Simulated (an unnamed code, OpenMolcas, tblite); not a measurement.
# C2H3AlF2 (SMILES C=[CH][Al]([F])[F]): methods side by side

C2H3AlF2 has 8 atoms, charge 0, and is taken as a singlet. As SMILES, `C=[CH][Al]([F])[F]`. The coordinates come from a PBE0-D4/def2-TZVP relaxation.

| atom | x (Å) | y (Å) | z (Å) |
| --- | --- | --- | --- |
| C | 0.4453 | 0.0013 | 1.3238 |
| C | -0.2282 | -0.5694 | 0.3226 |
| Al | -0.2806 | 0.2514 | -1.4079 |
| F | -1.0905 | -0.4019 | -2.6778 |
| F | 0.5096 | 1.6698 | -1.6603 |
| H | 0.9813 | 0.9387 | 1.1984 |
| H | 0.4946 | -0.4388 | 2.3176 |
| H | -0.7394 | -1.5082 | 0.5281 |

Quantity: the HOMO–LUMO gap, in eV. The values are calculated.

```csv
level,kind,program,value (eV)
IPEA1-xTB,semi-empirical,tblite,5.92
HF/def2-SVP,Hartree–Fock,OpenMolcas,12.98
SVWN5/def2-SVP,LDA,unnamed code,5.20
BLYP/def2-SVP,GGA,unnamed code,5.16
r2SCAN/def2-SVP,meta-GGA,unnamed code,5.66
B3LYP/def2-SVP,global hybrid,unnamed code,6.82
r2SCAN0/def2-SVP,hybrid meta-GGA,unnamed code,7.58
CAM-B3LYP/def2-SVP,range-separated hybrid,unnamed code,9.72
wB97M-V/def2-SVP,range-separated hybrid,unnamed code,11.57
B2PLYP/def2-SVP,double hybrid,unnamed code,9.42
```

The values span 5.16 to 12.98 eV. Orbital gaps aren't excitation energies, and those of double hybrids come from the SCF part alone; they tend to grow with the share of exact exchange.

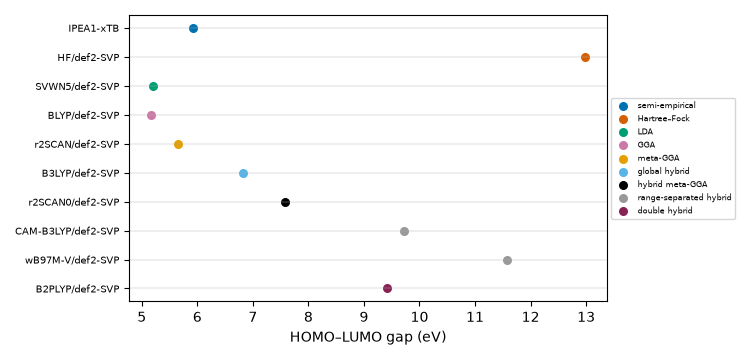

The values of the table, level by level.

Wall times with 8 atoms in the input: unnamed code (8 runs), 1.6 to 26 s each on one thread of AMD EPYC 9R45 (Zen 5). Each time covers all that its run computed. The hosts were shared, so the times are rough. The unnamed code was a development build.
